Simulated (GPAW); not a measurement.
## Si/Al(110) in an electric field

How does Si/Al(110) screen a perpendicular field?

Main program and level: GPAW 26.7.0; GPAW, PAW setups; slab in vacuum, relaxation, in the first sound run; inputs show where later runs differ.

### Step 1. The structure

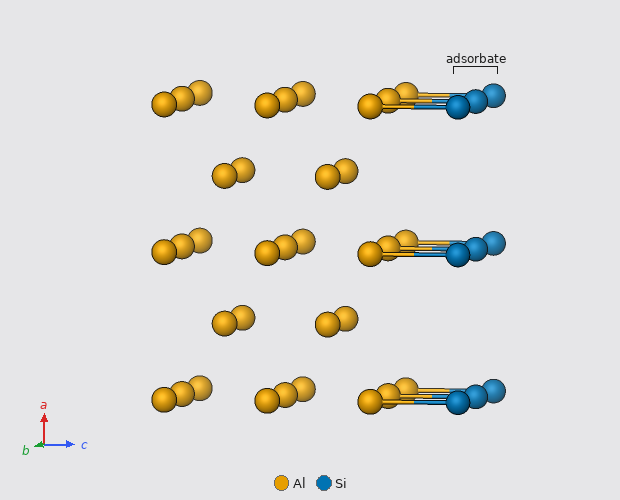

The cell as given, from the side, with the c axis across the page (aluminium orange, silicon blue). 2×2×1 cells are drawn. Some periodic images of atoms are drawn too.

The cell holds 6 atoms: 5 Al and 1 Si. Cell: a = 4.050 Å, b = 2.864 Å, c = 24.164 Å, α = 90.0°, β = 90.0°, γ = 90.0°. Vacuum lies along c.

Coordinates:

```cif
data_structure
_symmetry_space_group_name_H-M 'P 1'
_symmetry_Int_Tables_number 1
_cell_length_a 4.0500
_cell_length_b 2.8638
_cell_length_c 24.1636
_cell_angle_alpha 90.000
_cell_angle_beta 90.000
_cell_angle_gamma 90.000
_cell_volume 280.26
loop_
_atom_site_label
_atom_site_type_symbol
_atom_site_fract_x
_atom_site_fract_y
_atom_site_fract_z
_atom_site_occupancy
Al1 Al 0.00000 0.00000 0.33108 1
Al2 Al 0.50000 0.50000 0.39034 1
Al3 Al 0.00000 0.00000 0.44959 1
Al4 Al 0.50000 0.50000 0.50885 1
Al5 Al 0.00000 0.00000 0.56811 1
Si6 Si 0.00000 0.00000 0.66892 1
```

### Step 2. Relaxing the atoms

Forces are removed first; all later runs use this geometry. The lowest 3 atoms are held at bulk positions and keep their forces.

The input, run.py:

```python
import json
import numpy as np
from ase import Atoms
from ase.constraints import FixAtoms
from ase.optimize import BFGS
from gpaw import GPAW, PW

slab = Atoms(
    ['Al', 'Al', 'Al', 'Al', 'Al', 'Si'],
    positions=[
        [0.00000, 0.00000, 8.00000],
        [2.02500, 1.43189, 9.43189],
        [0.00000, 0.00000, 10.86378],
        [2.02500, 1.43189, 12.29567],
        [0.00000, 0.00000, 13.72756],
        [0.00000, 0.00000, 16.16356]],
    cell=[[4.05, 0.0, 0.0], [0.0, 2.86378, 0.0], [0.0, 0.0, 24.16356]],
    pbc=[True, True, False])

slab.calc = GPAW(mode=PW(400), xc='PBE', kpts={'size': (8, 11, 1), 'gamma': True},
                 occupations={'name': 'fermi-dirac', 'width': 0.1}, nbands='200%',
                 convergence={'density': 1e-05}, maxiter=200,
                 poissonsolver={'dipolelayer': 'xy'},
                 symmetry={'tolerance': 1e-3, 'extra_ids': [1, 1, 1, 0, 0, 0]}, txt='slab.txt')
result = {}
slab.set_constraint(FixAtoms([0, 1, 2]))
path = []
opt = BFGS(slab, maxstep=0.2)
opt.attach(lambda: path.append((slab.get_potential_energy(), slab.positions.tolist(), slab.get_forces().tolist())))
result['relaxed'] = bool(opt.run(fmax=0.03, steps=40))
result['path'] = path
energy = slab.get_potential_energy()
fermi = slab.calc.get_fermi_level()
v = slab.calc.get_electrostatic_potential().mean((0, 1)) - fermi
n = slab.calc.get_pseudo_density().mean((0, 1))
L = slab.cell[2, 2]
z = np.arange(len(v)) * L / len(v)
low, high = slab.positions[:, 2].min(), slab.positions[:, 2].max()
below, above = np.interp([low - 5.8, high + 5.8], z, v)
slopes = [np.interp(x, z, np.gradient(v, z)) for x in (low - 5.8, high + 5.8)]
eps = np.array([[slab.calc.get_eigenvalues(k, s) for k in range(len(slab.calc.get_ibz_k_points()))]
                for s in range(slab.calc.get_number_of_spins())]) - fermi
top, bottom = eps[eps < 0].max(), eps[eps > 0].min()
dipole = slab.get_dipole_moment()[2]
print(f'energy {energy:.4f} eV, Fermi level {fermi:.4f} eV, dipole {dipole:.5f} e A')
print(f'potential 5.8 A off the faces, from the Fermi level: lower {below:.4f} eV, upper {above:.4f} eV')
print(f'slope of the potential there: lower {slopes[0]:.5f}, upper {slopes[1]:.5f} eV/A')
print(f'nearest levels on the mesh: {top:.4f} and {bottom:.4f} eV')
print('magnetic moment', round(slab.get_magnetic_moment(), 3))
result.update(energy=energy, fermi=fermi, dipole=dipole, below=below, above=above, slopes=slopes, edges=[top, bottom],
              z=z.tolist(), v=v.tolist(), n=n.tolist(), positions=slab.positions.tolist(),
              forces=slab.get_forces(apply_constraint=False).tolist(), moments=slab.get_magnetic_moments().tolist())
json.dump(result, open('result.json', 'w'))
```

On the command line:

```sh
$ OMP_NUM_THREADS=1 OPENBLAS_NUM_THREADS=1 python run.py
```

Output:

```text
Step          Energy          fmax
BFGS:    0      -21.402162        0.492915
BFGS:    1      -21.407104        0.394782
BFGS:    2      -21.416189        0.043766
BFGS:    3      -21.416272        0.011681
energy -21.3639 eV, Fermi level -0.3060 eV, dipole -0.05128 e A
potential 5.8 A off the faces, from the Fermi level: lower 4.0933 eV, upper 4.8939 eV
slope of the potential there: lower -0.00008, upper 0.00005 eV/A
nearest levels on the mesh: -0.0147 and 0.0316 eV
magnetic moment 0.0
```

The job ended after 3.6 min (1 thread of Arm Neoverse V1, shared host; peak memory 0.26 GiB).

The steps of the relaxation:

```
step  energy less that of the first step (eV)  largest force (eV/Å)
   1                                   0.0000                0.4929
   2                                  -0.0052                0.3948
   3                                  -0.0151                0.0438
   4                                  -0.0153                0.0117
```

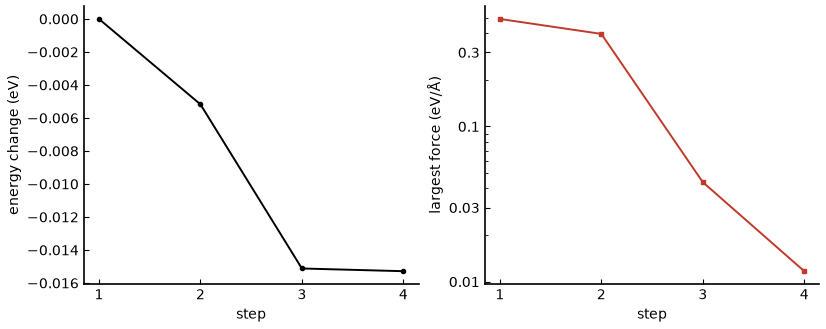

Energy and largest force along the relaxation.

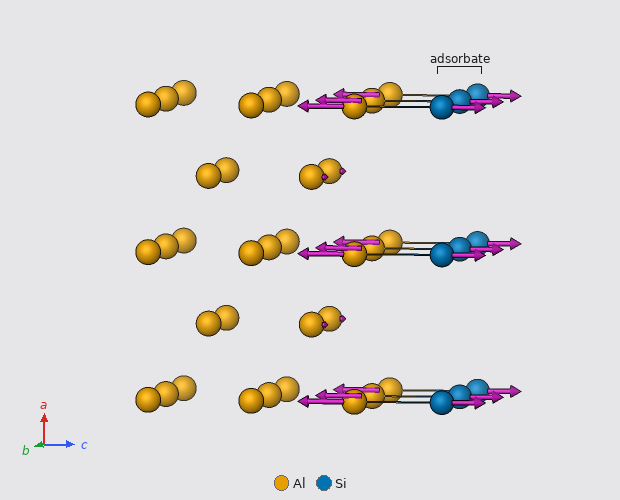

Displacements in the relaxation, exaggerated; the longest in the cell stands for 0.04 Å. 2×2×1 cells are drawn. Some periodic images of atoms are drawn too.

The atoms that moved most (Å):

```
atom     dx     dy      dz  length
 Al5  0.000  0.000  -0.037   0.037
 Si6  0.000  0.000   0.027   0.027
 Al4  0.000  0.000   0.005   0.005
```

The relaxed structure:

```cif
data_structure
_symmetry_space_group_name_H-M 'P 1'
_symmetry_Int_Tables_number 1
_cell_length_a 4.0500
_cell_length_b 2.8638
_cell_length_c 24.1636
_cell_angle_alpha 90.000
_cell_angle_beta 90.000
_cell_angle_gamma 90.000
_cell_volume 280.26
loop_
_atom_site_label
_atom_site_type_symbol
_atom_site_fract_x
_atom_site_fract_y
_atom_site_fract_z
_atom_site_occupancy
Al1 Al 0.00000 0.00000 0.33108 1
Al2 Al 0.50000 0.50000 0.39034 1
Al3 Al 0.00000 0.00000 0.44959 1
Al4 Al 0.50000 0.50000 0.50907 1
Al5 Al 0.00000 0.00000 0.56656 1
Si6 Si 0.00000 0.00000 0.67006 1
```

Numbers from this step:

| Item | Value |
| --- | --- |
| dipole along the normal | -0.05128 e·Å |
| levels nearest the Fermi level on the mesh | -0.01466, 0.03161 eV from the Fermi level |
| upper work function | 4.894 eV |
| lower work function | 4.093 eV |

The electrostatic potential energy of an electron (without an applied field's), less the Fermi level, planar mean oscillates, so the rows of the table below give means over windows of 1.4 Å about each position, cut where the curve ends. Its maxima inside the range that stand out by 2 % of the span (Å: eV): 8.7: -4.99, 10.1: -5.00, 11.5: -4.97, 12.9: -5.33, 15.0: 2.52. Its minima: 8.0: -8.87, 9.4: -9.28, 10.9: -9.29, 12.3: -9.36, 13.7: -8.97, 16.2: -9.66.

Table of electrostatic potential energy of an electron (without an applied field's), less the Fermi level, planar mean by z; means over each step:

```
z (Å)  electrostatic potential energy of an electron (without an applied field's), less the Fermi level, planar mean (eV)
 0.70                                                                                                                4.15
 2.10                                                                                                                4.09
 3.50                                                                                                                4.09
 4.90                                                                                                                4.07
 6.30                                                                                                                3.30
 7.70                                                                                                               -4.90
 9.10                                                                                                               -7.06
10.50                                                                                                               -7.06
11.90                                                                                                               -7.05
13.30                                                                                                               -7.02
14.70                                                                                                               0.276
16.10                                                                                                               -5.47
17.50                                                                                                                3.11
18.90                                                                                                                4.85
20.30                                                                                                                4.89
21.70                                                                                                                4.89
23.10                                                                                                                4.89
```

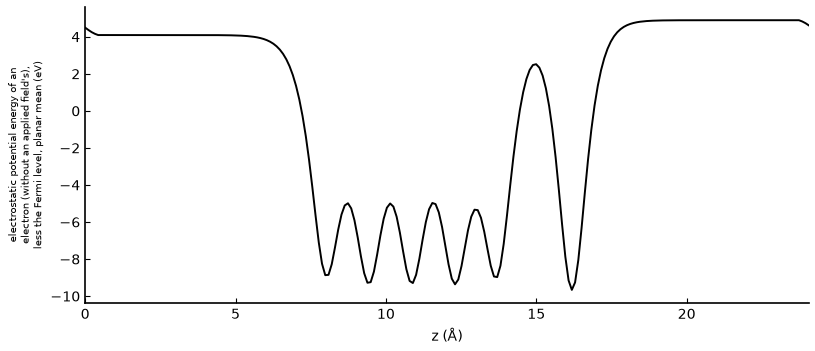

Electrostatic potential energy of an electron (without an applied field's), less the Fermi level, planar mean against z.

The pseudo valence density, planar mean oscillates, so the rows of the table below give means over windows of 2 Å about each position, cut where the curve ends. Its maxima inside the range that stand out by 2 % of the span (Å: e/Å³): 7.6: 0.123, 8.8: 0.200, 10.1: 0.201, 11.7: 0.200, 12.9: 0.209, 14.2: 0.119, 15.7: 0.159, 16.6: 0.165. Its minima: 8.0: 0.115, 9.5: 0.150, 10.8: 0.151, 12.3: 0.150, 13.8: 0.106, 14.7: 0.106, 16.2: 0.138.

Table of pseudo valence density, planar mean by z; means over each step:

```
z (Å)  pseudo valence density, planar mean (e/Å³)
    2                                      1.0e-6
    4                                      1.5e-4
    6                                      0.0168
    8                                       0.140
   10                                       0.176
   12                                       0.184
   14                                       0.131
   16                                       0.143
   18                                      0.0272
   20                                      1.4e-4
   22                                      6.2e-7
```

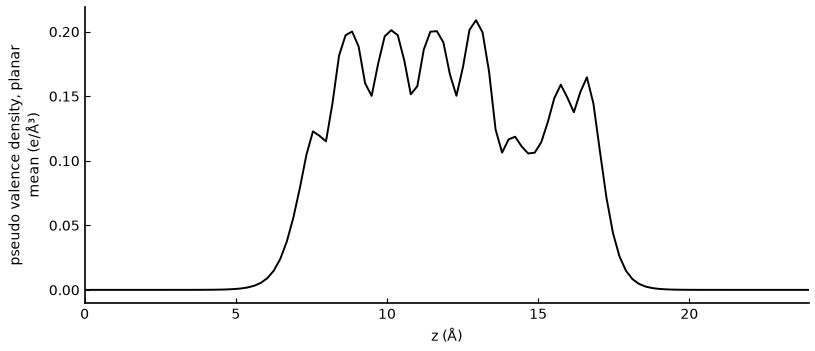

Pseudo valence density, planar mean against z.

The relaxation lowered the energy of the cell by 0.0153 eV (energies extrapolated to zero smearing; the optimiser's log prints free energies). The largest force left on a free atom is 0.012 eV/Å.

### Step 3. The slab's potential

With the geometry fixed, the planar mean of the potential gives the vacuum level on each side.

This step: GPAW, PAW setups; slab in vacuum (GPAW 26.7.0).

run.py, as its differences from that of step 2:

```diff
@@ -3,4 +3,2 @@
 from ase import Atoms
-from ase.constraints import FixAtoms
-from ase.optimize import BFGS
 from gpaw import GPAW, PW
@@ -13,5 +11,5 @@
         [0.00000, 0.00000, 10.86378],
-        [2.02500, 1.43189, 12.29567],
-        [0.00000, 0.00000, 13.72756],
-        [0.00000, 0.00000, 16.16356]],
+        [2.02500, 1.43189, 12.30086],
+        [-0.00000, 0.00000, 13.69012],
+        [-0.00000, 0.00000, 16.19105]],
     cell=[[4.05, 0.0, 0.0], [0.0, 2.86378, 0.0], [0.0, 0.0, 24.16356]],
@@ -23,10 +21,4 @@
                  poissonsolver={'dipolelayer': 'xy'},
-                 symmetry={'tolerance': 1e-3, 'extra_ids': [1, 1, 1, 0, 0, 0]}, txt='slab.txt')
+                 symmetry={'tolerance': 1e-3}, txt='slab.txt')
 result = {}
-slab.set_constraint(FixAtoms([0, 1, 2]))
-path = []
-opt = BFGS(slab, maxstep=0.2)
-opt.attach(lambda: path.append((slab.get_potential_energy(), slab.positions.tolist(), slab.get_forces().tolist())))
-result['relaxed'] = bool(opt.run(fmax=0.03, steps=40))
-result['path'] = path
 energy = slab.get_potential_energy()
```

Output:

```text
energy -21.3639 eV, Fermi level -0.3059 eV, dipole -0.05134 e A
potential 5.8 A off the faces, from the Fermi level: lower 4.0932 eV, upper 4.8937 eV
slope of the potential there: lower -0.00007, upper 0.00004 eV/A
nearest levels on the mesh: -0.0146 and 0.0316 eV
magnetic moment 0.0
```

Wall time 64 s (1 thread); peak memory 0.25 GiB.

This step gave:

| Quantity | Value |
| --- | --- |
| dipole along the normal | -0.05134 e·Å |
| levels nearest the Fermi level on the mesh | -0.01462, 0.03155 eV from the Fermi level |

The electrostatic potential energy of an electron (without an applied field's), less the Fermi level, planar mean oscillates, so the rows of the table below give means over windows of 1.4 Å about each position, cut where the curve ends. Its maxima inside the range that stand out by 2 % of the span (Å: eV): 8.7: -4.99, 10.1: -5.00, 11.5: -4.97, 12.9: -5.33, 15.0: 2.52. Its minima: 8.0: -8.87, 9.4: -9.28, 10.9: -9.29, 12.3: -9.36, 13.7: -8.97, 16.2: -9.66.

Table of electrostatic potential energy of an electron (without an applied field's), less the Fermi level, planar mean by z; means over each step:

(Unchanged from step 2.)

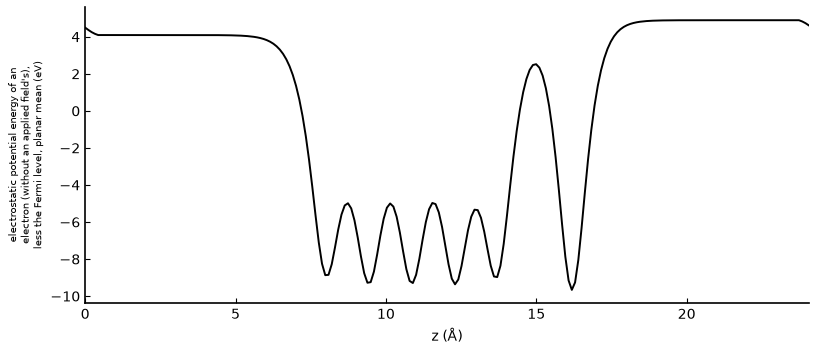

Electrostatic potential energy of an electron (without an applied field's), less the Fermi level, planar mean against z.

The pseudo valence density, planar mean oscillates, so the rows of the table below give means over windows of 2 Å about each position, cut where the curve ends. Its maxima inside the range that stand out by 2 % of the span (Å: e/Å³): 7.6: 0.123, 8.8: 0.200, 10.1: 0.201, 11.7: 0.200, 12.9: 0.209, 14.2: 0.119, 15.7: 0.159, 16.6: 0.165. Its minima: 8.0: 0.115, 9.5: 0.150, 10.8: 0.151, 12.3: 0.150, 13.8: 0.106, 14.7: 0.106, 16.2: 0.138.

Pseudo valence density, planar mean against z; means over each step:

(Unchanged from step 2.)

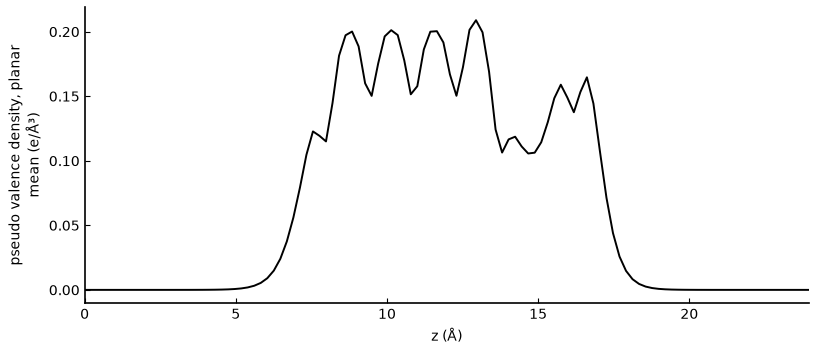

Pseudo valence density, planar mean against z.

Force by atom:

```
atom  x (eV/Å)  y (eV/Å)  z (eV/Å)   size
 Al1     0.000     0.000     0.208  0.208
 Al2     0.000     0.000    -0.046  0.046
 Al3     0.000     0.000    -0.142  0.142
 Al4     0.000     0.000     0.002  0.002
 Al5     0.000     0.000    -0.012  0.012
 Si6     0.000     0.000    -0.010  0.010
```

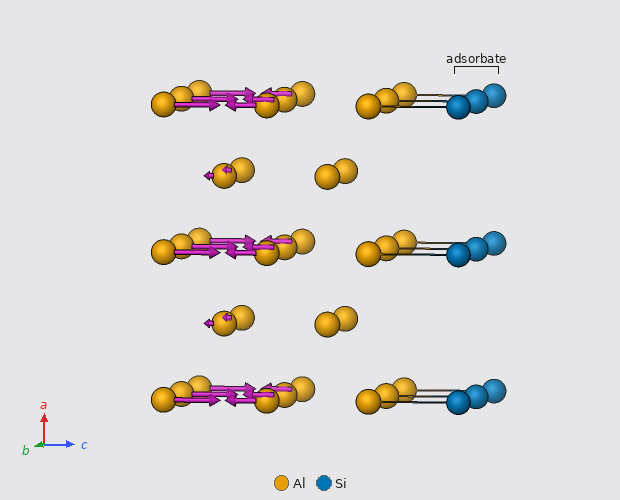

Force as arrows, the longest 0.208 eV/Å. 2×2×1 cells are drawn. Some periodic images of atoms are drawn too.

The potential is flat to 7.1e-5 eV/Å where it is read, so the vacuum is wide enough.

### Step 4. In a field

A uniform field along the normal polarises the slab; the atoms stay fixed, so this is the electronic response alone.

run.py, as its differences from that of step 3:

```diff
@@ -4,2 +4,3 @@
 from gpaw import GPAW, PW
+from gpaw.external import ConstantElectricField
 
@@ -21,2 +22,3 @@
                  poissonsolver={'dipolelayer': 'xy'},
+                 external=ConstantElectricField(-0.2, [0, 0, 1]),
                  symmetry={'tolerance': 1e-3}, txt='slab.txt')
```

Output:

```text
energy -21.3884 eV, Fermi level -0.2975 eV, dipole -0.19370 e A
potential 5.8 A off the faces, from the Fermi level: lower 2.9663 eV, upper 5.9883 eV
slope of the potential there: lower -0.00005, upper 0.00006 eV/A
nearest levels on the mesh: -0.0130 and 0.0305 eV
magnetic moment 0.0
```

The job ended after 1.8 min (1 thread; peak memory 0.32 GiB).

This step gave:

| Quantity | Value |
| --- | --- |
| dipole along the normal | -0.1937 e·Å |
| levels nearest the Fermi level on the mesh | -0.01298, 0.03051 eV from the Fermi level |
| potential below the slab, the applied field's own ramp left out | 2.966 eV from the Fermi level |
| potential above the slab, the applied field's own ramp left out | 5.988 eV from the Fermi level |

The electrostatic potential energy of an electron (without an applied field's), less the Fermi level, planar mean oscillates, so the rows of the table below give means over windows of 2 Å about each position, cut where the curve ends. Its maxima inside the range that stand out by 2 % of the span (Å: eV): 8.7: -5.66, 10.1: -5.39, 11.5: -5.08, 12.9: -5.16, 15.0: 3.10, 23.7: 5.99. Its minima: 8.0: -9.69, 9.4: -9.82, 10.9: -9.53, 12.3: -9.32, 13.7: -8.65, 16.2: -8.84.

Electrostatic potential energy of an electron (without an applied field's), less the Fermi level, planar mean against z; means over each step:

```
z (Å)  electrostatic potential energy of an electron (without an applied field's), less the Fermi level, planar mean (eV)
    0                                                                                                                3.25
    2                                                                                                                2.97
    4                                                                                                                2.96
    6                                                                                                                2.43
    8                                                                                                               -5.90
   10                                                                                                               -7.84
   12                                                                                                               -6.98
   14                                                                                                               -3.46
   16                                                                                                               -2.71
   18                                                                                                                5.18
   20                                                                                                                5.98
   22                                                                                                                5.99
   24                                                                                                                5.85
```

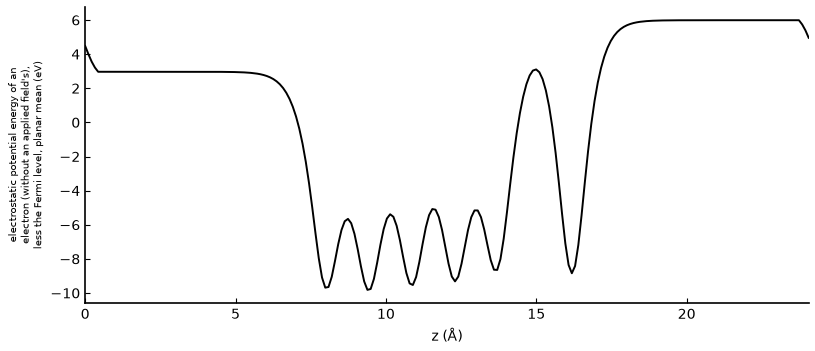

Electrostatic potential energy of an electron (without an applied field's), less the Fermi level, planar mean against z.

Force by atom:

```
atom  x (eV/Å)  y (eV/Å)  z (eV/Å)   size
 Al1     0.000     0.000     0.205  0.205
 Al2     0.000     0.000    -0.048  0.048
 Al3     0.000     0.000    -0.142  0.142
 Al4     0.000     0.000     0.006  0.006
 Al5     0.000     0.000    -0.006  0.006
 Si6     0.000     0.000    -0.015  0.015
```

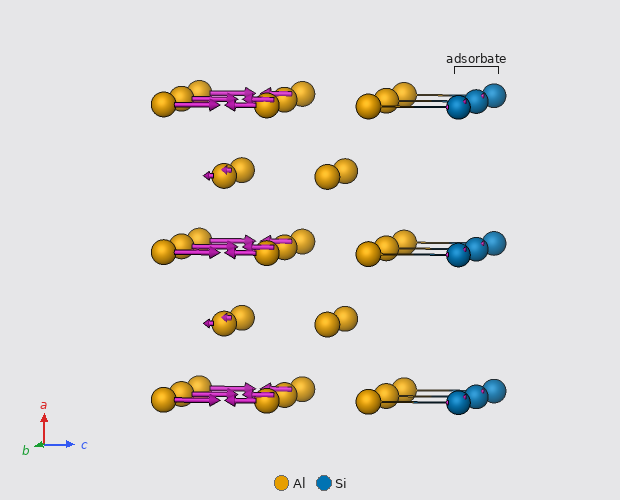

Force as arrows, the longest 0.205 eV/Å. 2×2×1 cells are drawn. Some periodic images of atoms are drawn too.

The dipole is now -0.194 e Å, against -0.051 in the run without a field.

(Continued in part 2 of 2.)

[Logs are printed without paths, hosts, clocks, repeated set-up lines and the standing remarks that a program may print on its own settings, such as how far it seeks lower states.]

[Hosts, paths, dates, database ids (printed as entryN), source tags and the programs' standing remarks are cut or masked in the printed files.]
